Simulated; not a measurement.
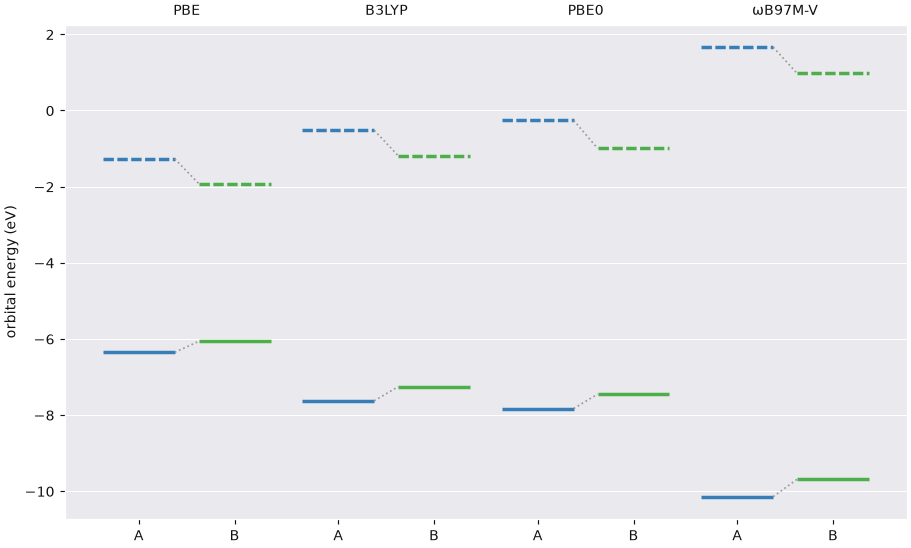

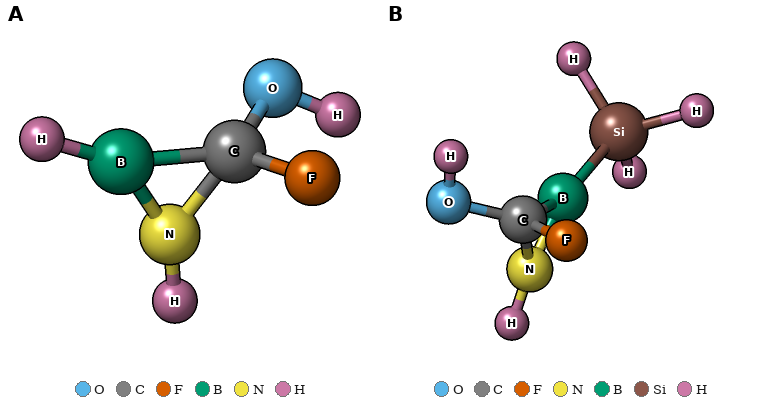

One change: A, CH₃BFNO (SMILES O[C@@]1(F)BN1), becomes B, CH₅BFNOSi (SMILES O[C@@]1(F)NB1[SiH3]). H on B is replaced by SiH₃. HOMO (solid) and LUMO (dashed) computed in def2-TZVPP at PBE0-D4/def2-TZVP geometries, both minima by their frequencies, gas phase. Empty levels above zero depend strongly on the basis.

Q: What does the change do to HOMO and LUMO?

A: PBE: the HOMO rises by 0.29 eV, the LUMO falls by 0.65 eV, and the separation goes from 5.08 to 4.14 eV. B3LYP: the HOMO rises by 0.37 eV, the LUMO falls by 0.67 eV, and the separation goes from 7.11 to 6.07 eV. PBE0: the HOMO rises by 0.38 eV, the LUMO falls by 0.74 eV, and the separation goes from 7.57 to 6.45 eV. ωB97M-V: the HOMO rises by 0.46 eV, the LUMO falls by 0.69 eV, and the separation goes from 11.81 to 10.66 eV.

Q: Do the functionals agree on the effect?

A: They agree on the direction for both levels; the HOMO shift lies between 0.29 and 0.46 eV and the LUMO shift between −0.74 and −0.65 eV, while the separations themselves differ by up to 6.7 eV between functionals.
